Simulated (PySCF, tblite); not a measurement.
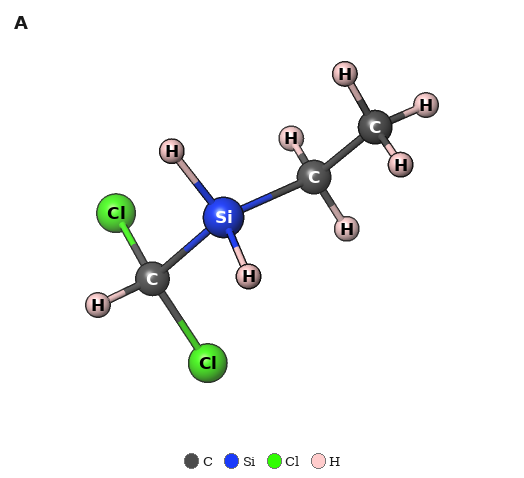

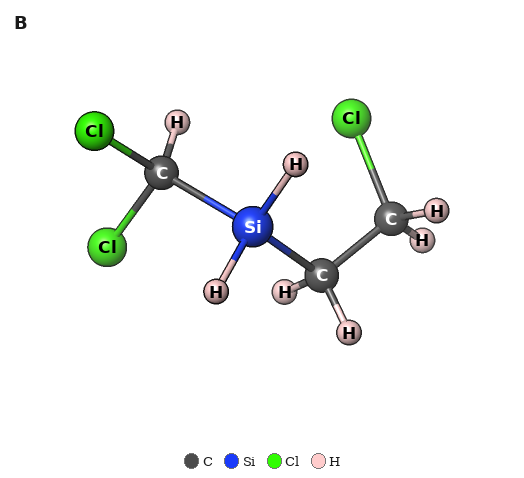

Two related species, optimised with GFN2-xTB; properties computed with PySCF 2.14.0. Both: charge 0, singlet.

Question: Identify both.

Answer: A is C3H8Cl2Si (CC[SiH2]C(Cl)Cl), B is C3H7Cl3Si (ClCC[SiH2]C(Cl)Cl).

Compare them. With PBE0/pcSseg-1: dipole moment (D), HOMO–LUMO gap (eV), HOMO energy (Kohn–Sham orbital) (eV), shielding of Si (ppm), Hirshfeld charge of Si (e), IAO charge of Si (e). With B3LYP/def2-SVPD: lowest vertical singlet excitation (eV), mean static polarisability (bohr³). With GFN2-xTB: mean Si–C length (Å), mean Si–H length (Å).

| quantity | A | B |
| --- | --- | --- |
| dipole moment (D) | 1.94 | 3.46 |
| HOMO–LUMO gap (eV) | 7.84 | 8.01 |
| HOMO energy (Kohn–Sham orbital) (eV) | −8.06 | −8.08 |
| shielding of Si (ppm) | 375.1 | 375.9 |
| Hirshfeld charge of Si (e) | 0.33 | 0.31 |
| IAO charge of Si (e) | 0.77 | 0.76 |
| lowest vertical singlet excitation (eV) | 6.13 | 6.26 |
| mean static polarisability (bohr³) | 92.2 | 104.7 |
| mean Si–C length (Å) | 1.912 | 1.918 |
| mean Si–H length (Å) | 1.465 | 1.462 |

Each is one conformer, and GFN2-xTB frequency runs at these geometries show minima.

The geometry is semi-empirical. Around Si such bond lengths and angles can be off by a tenth of an ångström or more and by several degrees, and values that hang on the shape move with them.

Wall time of the runs with 14 atoms in the input: PBE0/pcSseg-1 NMR shielding in PySCF (2 runs), 37 to 60 s each; TDDFT B3LYP/def2-SVPD in PySCF (2 runs), 57 to 84 s each. They ran on one thread of Arm Neoverse N1. The times give a sense of scale, and aren't a controlled comparison. The hosts were shared with other jobs, which can slow a run.
